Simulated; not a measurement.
Run report: W4CS8, geometry relaxation (part 1 of 3)

W4CS8 (slab, 13 atoms in the cell), computed with DFT PBE+D3(BJ), scalar-relativistic, plane waves, PAW, PAW set soft_1, spin-polarised.

The input holds or restrains some coordinates. Forces given for the steps count only the free coordinates. Figures and captions count atoms from 1; the log counts them from 0 in places.

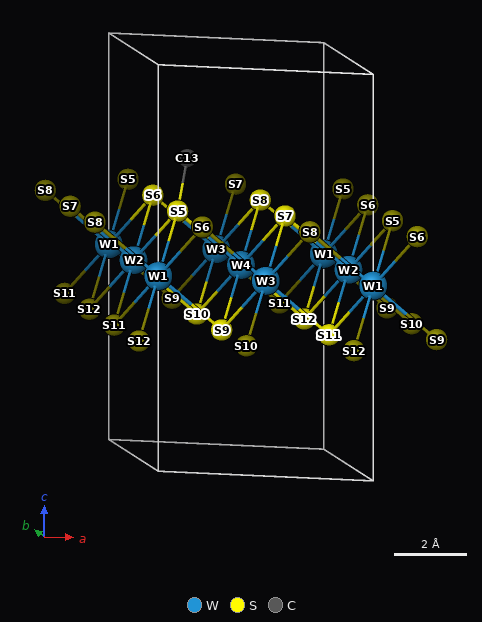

Figure 1. The input geometry (ball-and-stick view of the cell of the calculation, with the vacuum cut short, seen slightly off an axis; neighbours outside the cell are drawn fainter; atoms are numbered from 1 in the order of the input). An atom can appear more than once, as a periodic image.

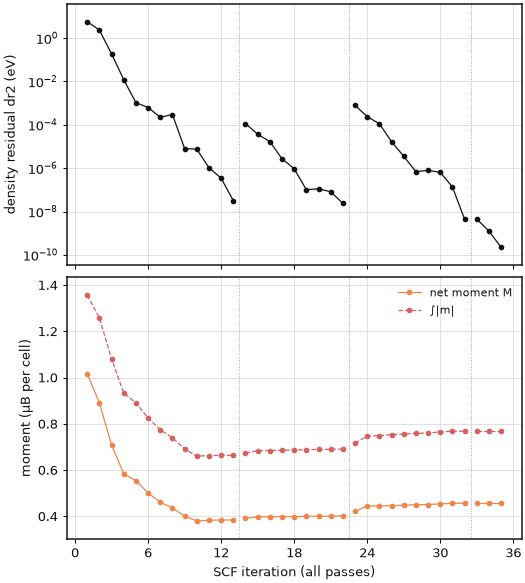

Figure 2. Convergence of the self-consistent field: density residual dr2 and magnetic moment against the SCF iteration. The dotted lines part the SCF passes of the relaxation: geometry steps, rejected trials and re-solves on a re-selected basis. The passes take 13, 9, 10 and 3 iterations. The net moment goes from 1.0 to 0.5 μB per cell.

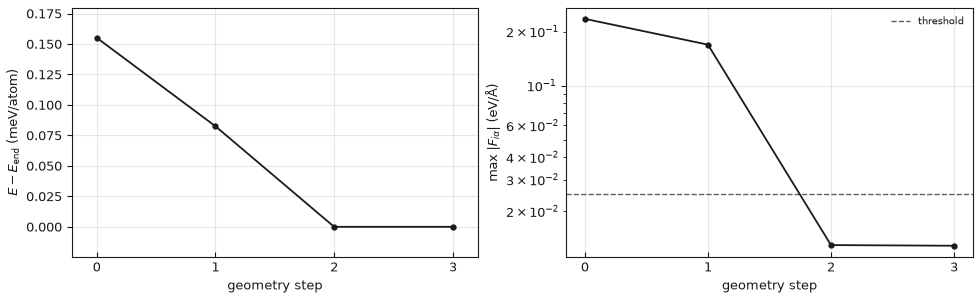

Figure 3. Progress of the restrained relaxation, step by step (the first geometry is step 0 here and step 1 in the log).

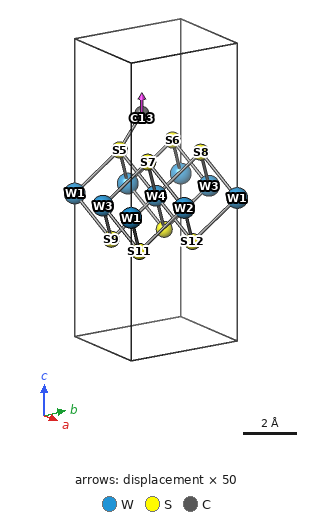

Figure 4. The starting structure with the displacements as pink arrows, magnified 50 times (ball-and-stick view of the cell of the calculation, with the vacuum cut short, seen slightly off an axis). The largest move is that of C13, 0.017 Å. S and W stay in place. The cell doesn't change. Among the contacts that change: S5–C13 1.657 → 1.670 Å. After 3 geometry steps the energy has fallen by 0.2 meV per atom. The largest force component goes from 0.24 to 0.013 eV/Å. (Atoms are counted from 1 in the order of the input.)

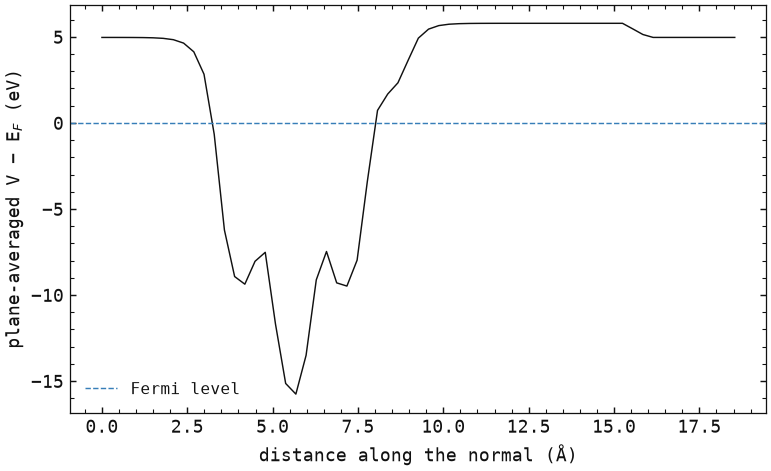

Figure 5. Plane average of the electrostatic potential energy of an electron across the cell, from the Fermi level. The vacuum level lies 5.79 eV above the Fermi level on the upper side and 4.97 eV on the lower.

The input and output of the run follow.

### Input
```yaml
crystal:
  lattice:
    - [6.3373531497, -1.0e-10, 0.0]
    - [-3.1686765748, 5.4883088204, 0.0]
    - [0.0, 0.0, 18.685733486]
  atoms:
    - { symbol: W, position: [0.0, 0.0, 0.2993121328] }
    - { symbol: W, position: [0.0, 0.5, 0.2993121328] }
    - { symbol: W, position: [0.5, 0.0, 0.2993121328] }
    - { symbol: W, position: [0.5, 0.5, 0.2993121328] }
    - { symbol: S, position: [0.1666666667, 0.3333333333, 0.3845572073] }
    - { symbol: S, position: [0.1666666667, 0.8333333333, 0.3845572073] }
    - { symbol: S, position: [0.6666666667, 0.3333333333, 0.3845572073] }
    - { symbol: S, position: [0.6666666667, 0.8333333333, 0.3845572073] }
    - { symbol: S, position: [0.3333333333, 0.1666666667, 0.2140670583] }
    - { symbol: S, position: [0.3333333333, 0.6666666667, 0.2140670583] }
    - { symbol: S, position: [0.8333333333, 0.1666666667, 0.2140670583] }
    - { symbol: S, position: [0.8333333333, 0.6666666667, 0.2140670583] }
    - { symbol: C, position: [0.25, 0.5, 0.458470201], spin: 2.0 }
basis:
  ecutwfc: 420
kpoints:
  mp_grid: { grid: [6, 6, 1] }
hamiltonian:
  xc: pbe
  pseudopotentials: { kind: paw, paw: { folder: soft_1 } }
  dispersion: d3bj
scf:
  occupations: { method: gaussian, width: 0.1 }
output:
  forces: true
  eigenvalues: true
  populations: true
magnetization:
  spin_polarized: true
relax:
  adjacent_minimum: "off"
  f_tol: 0.025
  max_steps: 16
  constraints:
    - { sites: [0, 1, 2, 3, 4, 5, 6, 7, 8, 9, 10, 11] }
    - { sites: [12], fix: xy }
efield:
  axis: 3
  dipole_correction: true
  ramp_width: 0.04
```

Launched with:
```bash
dft run input.yaml --threads 4 --pin off --max-ram 12288MiB --backend cpu --events-out ev --progress --plain --runs-dir out
```

### What the program printed
```
Engine: dft, aarch64-unknown-linux-gnu
Pseudopotentials: kind: paw
Pseudopotential: W, paw, valence charge 14, recommended cutoff 420 eV (normal), [file]
Pseudopotential: S, paw, valence charge 6, recommended cutoff 420 eV (normal), [file]
Pseudopotential: C, paw, valence charge 4, recommended cutoff 420 eV (normal), [file]
Functional definition: PBE
  parameter kappa = 0.804
  parameter beta = 0.06672455060314922
  exchange = pbe_x(kappa = kappa, mu = beta*pi^2/3)
  correlation = pbe_c(beta = beta)
Crystal: 13 atoms, lattice volume = 649.915 Å³
Basis set: ecut = 420 eV, 12747 PW (Γ), exchange–correlation on 90×90×250 points (8 copies of the dense FFT grid, shifted against one another)
Bands: 68, of which v1, the nominal top of the filled ones, is band 54 counted from 1 (53 counted from 0)
Symmetry: 2 space group operations
k-points: 13 of 36 (time reversal used)
Non-local potential: W, projectors of the file, l = 0: 3, l = 1: 2, l = 2: 2, l = 3: 1
Non-local potential: S, projectors of the file, l = 0: 2, l = 1: 2, l = 2: 1
Non-local potential: C, projectors of the file, l = 0: 2, l = 1: 2, l = 2: 1
PAW form: soft (Blöchl's): semilocal exchange-correlation on the pseudo side does not see the compensation charge
PAW one-centre angular grid: W, 590 points (default); XC on 64 Gauss nodes
PAW one-centre angular grid: S, 110 points (default); XC on 64 Gauss nodes
PAW one-centre angular grid: C, 110 points (default); XC on 64 Gauss nodes
Initial density: superposition of atomic densities (neutral atoms: chi_scale 0, normalization atom)
Starting moments: Σ|m| = 2 μB on 1 of 13 sites
Initial wavefunctions: pseudopotential atomic-orbital guess
Functional: x = pbe(κ = 0.804, μ = 0.2195149727645171), c = pbe(β = 0.06672455060314922)
SCF iter   1: F=—  HF=-49015.958837 eV  |F-HF|=—  |Δ(HF+E_count)|=         —  Δρ=1.62e-2 (↑1.39e-2 ↓1.62e-2)  dr2=5.80e0  dr2_m=2.25e-1  M=1.017 μB ∫|m|=1.356 μB  β_m=0.61  ethr=3.10e-3  p=-0.000 e·Å  D=-1.08e-6 V/Å  ΔV_dip=0.00 eV  dr2_dipole=2.73e-3  V_vac-E_F(+/−)=5.91/5.91 eV  ⟨swp⟩=10.2  Hψ=9832  notcnv=0  defer=1
Mixer restart at iter 1: flushing history
efield: sawtooth ramp at fractional position 0.8163 (placed from the atoms, in the widest stretch of the axis that holds none; the zero of the levels goes with the place), width 0.0400; the density the first Hamiltonian is built on has a dipole p = -0.000 e·Å; the dipole correction subtracts the counter field D = -1.08e-6 V/Å, which shifts the + side's vacuum level by +0.00 eV against the − side's; the planar-averaged density in the ramp window peaks in size at 4.5e-7 e/Å³
preconditioner: auto → LDOS  [metal: Δε(μ)=0.009 eV  Ē_g=8.475 eV  σ=0.100 eV  W_gap=0.05  n_scr=84 (ndim 8)  ℏωp=12.7 eV  f_vac=0.614  D(μ)=7.41/eV (n_scr^D=38)]
spin=Collinear: LDOS preconditioning applied to the charge; magnetization (m = ρ↑ − ρ↓) channel mixes plain (no charge-response kernel on spin).
SCF iter   2: F=—  HF=-49015.674707 eV  |F-HF|=—  |Δ(HF+E_count)|=   2.84e-1  Δρ=1.02e-2 (↑9.37e-3 ↓1.02e-2)  dr2=2.36e0  dr2_m=8.22e-2  M=0.891 μB ∫|m|=1.259 μB  β_m=0.50  ethr=3.10e-3  p=-0.056 e·Å  D=-1.56e-2 V/Å  ΔV_dip=0.29 eV  dr2_dipole=1.98e-3  V_vac-E_F(+/−)=5.75/5.46 eV  ⟨swp⟩=2.5  Hψ=2925  notcnv=0  defer=159
density mixer auto → msr1: a metal under ldos (density of states about μ 0.88 of a free-electron gas's, 84 screened modes)
SCF iter   3: F=—  HF=-49015.590942 eV  |F-HF|=—  |Δ(HF+E_count)|=   8.38e-2  Δρ=3.34e-3 (↑3.34e-3 ↓2.45e-3)  dr2=1.88e-1  dr2_m=5.84e-3  M=0.709 μB ∫|m|=1.081 μB  β_m=0.67  ethr=2.18e-3  p=-0.125 e·Å  D=-3.48e-2 V/Å  ΔV_dip=0.65 eV  dr2_dipole=1.53e-4  V_vac-E_F(+/−)=5.68/5.03 eV  ⟨swp⟩=3.0  Hψ=3120  notcnv=0  defer=159
SCF iter   4: F=—  HF=-49015.597162 eV  |F-HF|=—  |Δ(HF+E_count)|=         —  Δρ=1.07e-3 (↑1.07e-3 ↓9.25e-4)  dr2=1.22e-2  dr2_m=3.54e-3  M=0.584 μB ∫|m|=0.934 μB  β_m=0.67  ethr=1.74e-4  p=-0.159 e·Å  D=-4.42e-2 V/Å  ΔV_dip=0.83 eV  dr2_dipole=4.78e-5  V_vac-E_F(+/−)=5.77/4.95 eV  ⟨swp⟩=2.2  Hψ=3084  notcnv=0  defer=156
SCF iter   5: F=—  HF=-49015.598255 eV  |F-HF|=—  |Δ(HF+E_count)|=   1.09e-3  Δρ=5.08e-4 (↑4.19e-4 ↓5.08e-4)  dr2=1.06e-3  dr2_m=1.01e-3  M=0.554 μB ∫|m|=0.890 μB  β_m=0.82  ethr=1.13e-5  p=-0.159 e·Å  D=-4.43e-2 V/Å  ΔV_dip=0.83 eV  dr2_dipole=8.67e-5  V_vac-E_F(+/−)=5.79/4.96 eV  ⟨swp⟩=2.3  Hψ=3056  notcnv=0  defer=154
SCF iter   6: F=—  HF=-49015.600008 eV  |F-HF|=—  |Δ(HF+E_count)|=   1.75e-3  Δρ=4.39e-4 (↑4.39e-4 ↓3.32e-4)  dr2=6.31e-4  dr2_m=8.35e-4  M=0.501 μB ∫|m|=0.826 μB  β_m=0.90  ethr=9.86e-7  p=-0.160 e·Å  D=-4.44e-2 V/Å  ΔV_dip=0.83 eV  dr2_dipole=1.93e-5  V_vac-E_F(+/−)=5.80/4.96 eV  ⟨swp⟩=3.0  Hψ=3749  notcnv=0  defer=154
SCF iter   7: F=—  HF=-49015.600575 eV  |F-HF|=—  |Δ(HF+E_count)|=   5.68e-4  Δρ=3.12e-4 (↑3.12e-4 ↓2.22e-4)  dr2=2.23e-4  dr2_m=4.06e-4  M=0.461 μB ∫|m|=0.774 μB  β_m=0.95  ethr=5.84e-7  p=-0.160 e·Å  D=-4.44e-2 V/Å  ΔV_dip=0.83 eV  dr2_dipole=2.59e-5  V_vac-E_F(+/−)=5.80/4.97 eV  ⟨swp⟩=2.9  Hψ=3172  notcnv=0  defer=154
SCF iter   8: F=—  HF=-49015.600876 eV  |F-HF|=—  |Δ(HF+E_count)|=   3.01e-4  Δρ=1.99e-4 (↑1.99e-4 ↓1.63e-4)  dr2=3.00e-4  dr2_m=1.73e-4  M=0.436 μB ∫|m|=0.740 μB  β_m=0.62  ethr=2.07e-7  p=-0.158 e·Å  D=-4.41e-2 V/Å  ΔV_dip=0.82 eV  dr2_dipole=4.35e-8  V_vac-E_F(+/−)=5.79/4.97 eV  ⟨swp⟩=3.0  Hψ=3758  notcnv=0  defer=154
SCF iter   9: F=—  HF=-49015.601019 eV  |F-HF|=—  |Δ(HF+E_count)|=   1.42e-4  Δρ=6.80e-5 (↑6.60e-5 ↓6.80e-5)  dr2=8.09e-6  dr2_m=2.55e-5  M=0.401 μB ∫|m|=0.692 μB  β_m=0.83  ethr=2.07e-7  p=-0.158 e·Å  D=-4.41e-2 V/Å  ΔV_dip=0.82 eV  dr2_dipole=1.04e-6  V_vac-E_F(+/−)=5.79/4.97 eV  ⟨swp⟩=3.1  Hψ=3751  notcnv=0  defer=154
SCF iter  10: F=—  HF=-49015.601046 eV  |F-HF|=—  |Δ(HF+E_count)|=   2.68e-5  Δρ=2.49e-5 (↑2.49e-5 ↓1.50e-5)  dr2=7.55e-6  dr2_m=1.62e-6  M=0.380 μB ∫|m|=0.660 μB  β_m=0.84  ethr=7.49e-9  p=-0.157 e·Å  D=-4.38e-2 V/Å  ΔV_dip=0.82 eV  dr2_dipole=5.45e-7  V_vac-E_F(+/−)=5.79/4.97 eV  ⟨swp⟩=4.3  Hψ=5069  notcnv=0  defer=154
SCF iter  11: F=—  HF=-49015.601049 eV  |F-HF|=—  |Δ(HF+E_count)|=   3.01e-6  Δρ=9.16e-6 (↑9.16e-6 ↓7.50e-6)  dr2=1.06e-6  dr2_m=3.16e-7  M=0.383 μB ∫|m|=0.663 μB  β_m=0.83  ethr=6.99e-9  p=-0.158 e·Å  D=-4.39e-2 V/Å  ΔV_dip=0.82 eV  dr2_dipole=6.67e-8  V_vac-E_F(+/−)=5.79/4.97 eV  ⟨swp⟩=2.4  Hψ=2791  notcnv=0  defer=154
SCF iter  12: F=—  HF=-49015.601049 eV  |F-HF|=—  |Δ(HF+E_count)|=   5.08e-7  Δρ=3.81e-6 (↑3.74e-6 ↓3.81e-6)  dr2=3.44e-7  dr2_m=5.39e-8  M=0.384 μB ∫|m|=0.664 μB  β_m=0.80  ethr=9.82e-10  p=-0.158 e·Å  D=-4.39e-2 V/Å  ΔV_dip=0.82 eV  dr2_dipole=3.43e-8  V_vac-E_F(+/−)=5.79/4.97 eV  ⟨swp⟩=13.7  Hψ=9010  notcnv=0
SCF iter  13: F=-49015.601049 eV  HF=-49015.601049 eV  |F-HF|=1.13e-8  |Δ(HF+E_count)|=   8.50e-8  Δρ=2.05e-6 (↑2.05e-6 ↓1.92e-6)  dr2=3.20e-8  dr2_m=2.09e-8  M=0.384 μB ∫|m|=0.664 μB  ethr=3.18e-10  p=-0.158 e·Å  D=-4.39e-2 V/Å  ΔV_dip=0.82 eV  dr2_dipole=2.26e-11  V_vac-E_F(+/−)=5.79/4.97 eV  ⟨swp⟩=3.1  Hψ=4115  notcnv=0
SCF 1 converged in 13 iterations: F = -49015.601049 eV  dr2 = 3.20e-8
  greatest PAW one-centre occupation: 0.999 electrons in one spin orbital (limit 2), on the W atom at site 2 (counted from 0), in its partial waves of l = 0
relax step   1: F+E_penalty+E_count = -49015.60104933 eV  Δ(F+E_penalty+E_count) = +0.000e0 eV  max|allowed force component| = 2.353e-1 eV/Å  Δτ_max = 0.0000 Å  (13 SCF iters, dr2 threshold 1.56e-5 eV, accepted)
Initial density: handed on by an earlier stage of this run
Starting moments: Σ|m| = 2 μB on 1 of 13 sites; this step starts from the density that it was given
Initial wavefunctions: those handed on with the density
iter 1 solved again at ethr=1.06e-7 eV; its pass at ethr=3.10e-3 eV (dr2=1.14e-4 eV) is discarded
```

The PBE+D3(BJ) relaxation behind this (13 atoms in its input) took 2.5 min of wall time on 4 threads of Arm Neoverse V2, with a peak memory of 1.8 GiB. The host was shared, and the program was a development build.
